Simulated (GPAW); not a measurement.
# Electron transmission: H₂ in line between two Ti chains

The transmission of H₂ in line between two Ti chains, at zero bias (PBE in GPAW, DZP basis). The grey steps count the channels that the perfect lead has open at each energy, the most that could pass. The atoms stand where they were built, without relaxation. Both spins are treated alike.

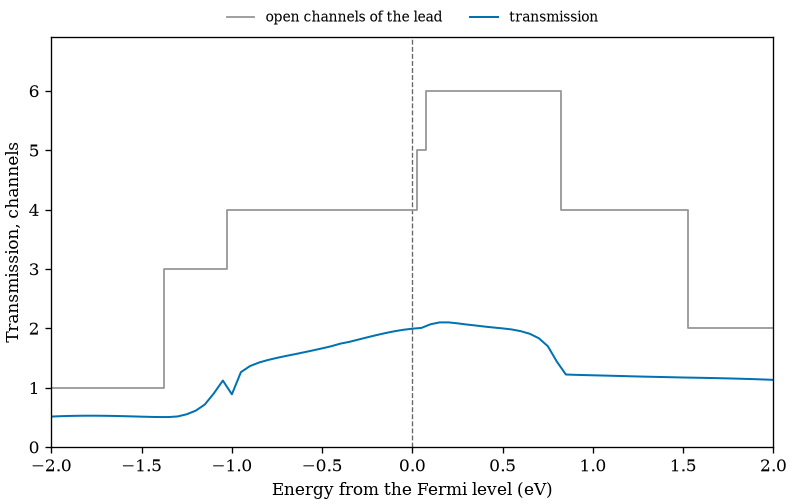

At the Fermi level the lead offers four channels for each spin, of which 1.99 get through. That makes a conductance of 1.99 G₀ (G₀ = 2e²/h). The leads are straight, evenly spaced chains, which a free chain of such atoms needn't be.

Unless a measurement is named, the values are calculated.

Measured cost: 2.8 min on 2 threads of Intel Xeon 6975P-C (Granite Rapids), shared host (GPAW, transmission, PBE, LCAO, Ti7H, 16 atoms, k-mesh 1×1×3, basis dzp, transverse mesh 1×1).
